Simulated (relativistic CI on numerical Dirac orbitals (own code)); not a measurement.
# Run report: Au³⁺, relativistic CI calculation

- system: Au³⁺.
- method: Dirac-Coulomb-Breit CI, KLI orbitals optimised for each configuration, model QED (radiative potential, 1s self-energy scaled to tabulated hydrogen-like ionisation energies), valence Slater integrals scaled by 0.7, multiplet model of core-to-valence dipole absorption in a parametric crystal field (relativistic CI on numerical Dirac orbitals, in-house)

Input:
```
atom Au  Z=79  charge=3  electrons=76
nucleus A=197  rms_radius_fm=5.4371
hamiltonian dirac-coulomb  breit=on  qed=on  c_scale=1
orbitals kli  potential=per-configuration
slater_scale 0.7
correlation none
mixing on
configurations
  [Xe] 4f14 5d8
  [Xe] 4f13 5d9
end
absorption N6,7 T=10 lorentz=0.3 gauss=0.3
crystal_field Oh 10Dq=55500
```

The program writes its results to a structured record and prints no log; tables and figures of this report are taken from that record.

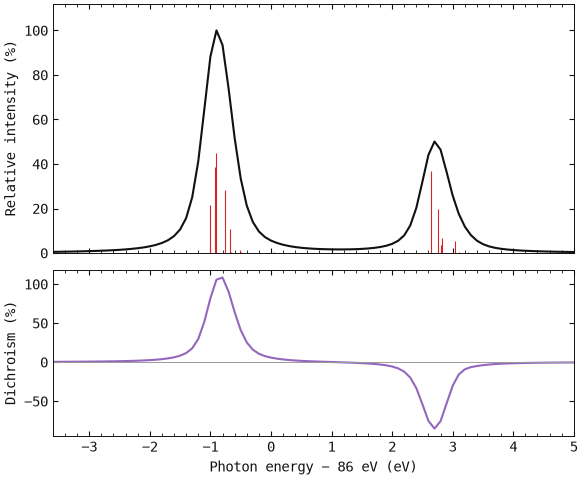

Figure 1. N₆,₇ X-ray absorption of Au³⁺ (gold, Z = 79), [Xe] 4f¹⁴ 5d⁸, in a field of Oh symmetry with 10Dq = 55,500 cm⁻¹. Sticks are the strongest transitions, on a scale of their own. Multiplet model: relativistic Dirac–Coulomb–Breit theory, one configuration a step, Slater integrals scaled by 0.7, 10 K, Voigt broadening (Lorentzian 0.3 eV, Gaussian 0.3 eV full widths), computed with a radial Dirac CI code. Dichroism is for the ground state at zero temperature, magnetised by an exchange field of 10 meV on Sz. The main maxima lie at 85.1 eV (100) and 88.7 eV (50), heights in % of the largest; the centroid is at 86.3 eV. The lower edge holds 0.67 of the intensity (branching ratio, edges parted at 87 eV), and the core spin-orbit splitting of the orbitals is 3.92 eV. The ground state has S = 1.00. The circular dichroism (Δm = −1 less Δm = +1) is largest at 85.2 eV, 108 % of the isotropic maximum; its integrals over the lower and upper edge are 0.230 and −0.168 of the sum over the three polarisations. The magnetised ground state has ⟨Lz⟩ = −0.36 and ⟨Sz⟩ = −0.99.

Results in brief:

```
quantity                      value
 outcome                  converged
hardware  1 CPU thread, shared host
```

Notes:

To bear in mind: free-ion energies, so absolute edge positions are off by a few eV from solids.
